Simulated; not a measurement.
# GaH4NO···H2: what the fields show

The calculation's input:

```
crystal:
  periodic: [false, false, false]
  atoms:
    - { symbol: Ga, position_ang: [0.0, 0.0, 0.0] }
    - { symbol: H, position_ang: [0.0, 0.0, 1.92] }
    - { symbol: H, position_ang: [1.3596, 0.0, -0.785] }
    - { symbol: "N", position_ang: [-1.6714, 0.0, -0.965] }
    - { symbol: H, position_ang: [-2.3403, -0.8164, -0.8664] }
    - { symbol: H, position_ang: [-1.9204, 0.8164, -1.5936] }
    - { symbol: O, position_ang: [-0.2614, 1.9661, 0.659] }
    - { symbol: H, position_ang: [-1.2001, 2.2714, 0.4451] }
    - { symbol: H, position_ang: [-0.1319, 0.9924, 1.8157] }
basis:
  gaussian: { orbitals: def2-SVPD }
hamiltonian:
  xc: pbe0
relax:
  f_tol: 0.15
  max_steps: 25
  restrain:
    - { distance: [0, 6], at: 1.79, k: 30.0 }
    - { distance: [8, 1], at: 0.66, k: 30.0 }
    - { distance: [0, 1], at: 2.77, k: 30.0 }
    - { distance: [8, 6], at: 2.21, k: 30.0 }
output:
  orbitals: {}
```

Launched as:

```sh
dft run input.yaml --threads 4 --pin off --max-ram 5120MiB --backend cpu --events-out ev --progress --plain --runs-dir out
```

The fields are those of the run's last geometry, not of the input's.

Not at a stationary point (largest force 1.8 eV/Å).

Level of theory: RKS PBE0/def2-SVPD.

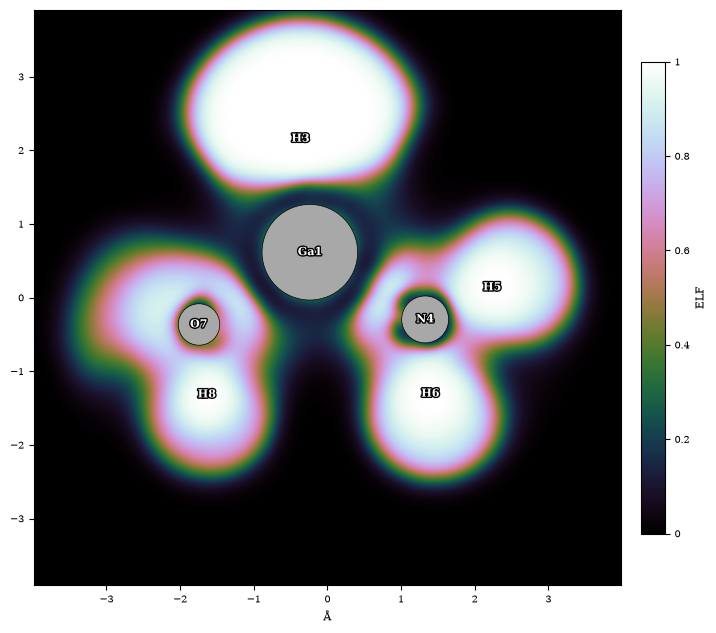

Figure 1. Electron localisation function on the plane of atoms Ga1, N4 and H6. Grey discs cover the atomic cores.

Describe what can be read from this map.

- The plane passes through Ga, H, N and O nuclei.
- Ga1···H5 (2.52 Å): the ELF climbs to about 1 towards the hydrogen.
- Ga–O (1.80 Å): the ELF peaks at about 0.85 in the valence shell of O, 0.6 Å from its nucleus, and is about 0.20 at the midpoint.
- Ga–N (1.81 Å): the ELF peaks at about 0.85 in the valence shell of N, 0.6 Å from its nucleus, and is about 0.35 at the midpoint.
- O–H (0.96 Å): the ELF climbs to about 1 towards the hydrogen: a covalent bond by its length.
- N–H (1.01 Å): the ELF climbs to about 1 towards the hydrogen (an ordinary covalent bond to hydrogen).
- The ELF also peaks beside O7, away from the bonds: lone-pair regions.

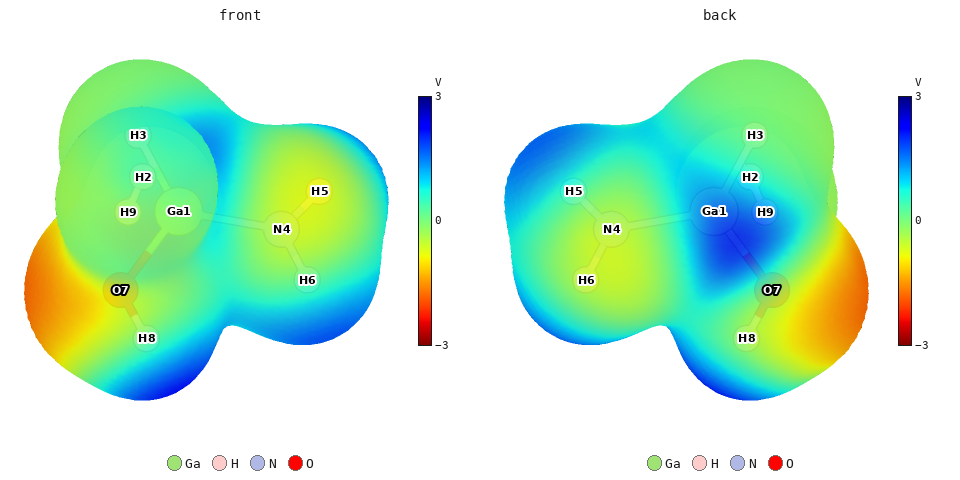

Figure 2. The electrostatic potential painted on the density surface at 0.002 e/bohr³, seen from the front and from behind; red is negative and blue positive.

Which sites attract a positive test charge, and which a negative one?

A positive charge is drawn to the negative regions and a negative charge to the positive ones. The most negative region (about −1.8 V) lies over O7, the most positive (about +2.1 V) over Ga1 and H8. O7 is a likely acceptor of a hydrogen bond.

Time and hardware: the PBE0/def2-SVPD relaxation behind this (9 atoms in its input) took 25 s of wall time on 4 threads of Arm Neoverse V1, with a peak memory of 0.32 GiB. The host was shared, and the program was a development build.
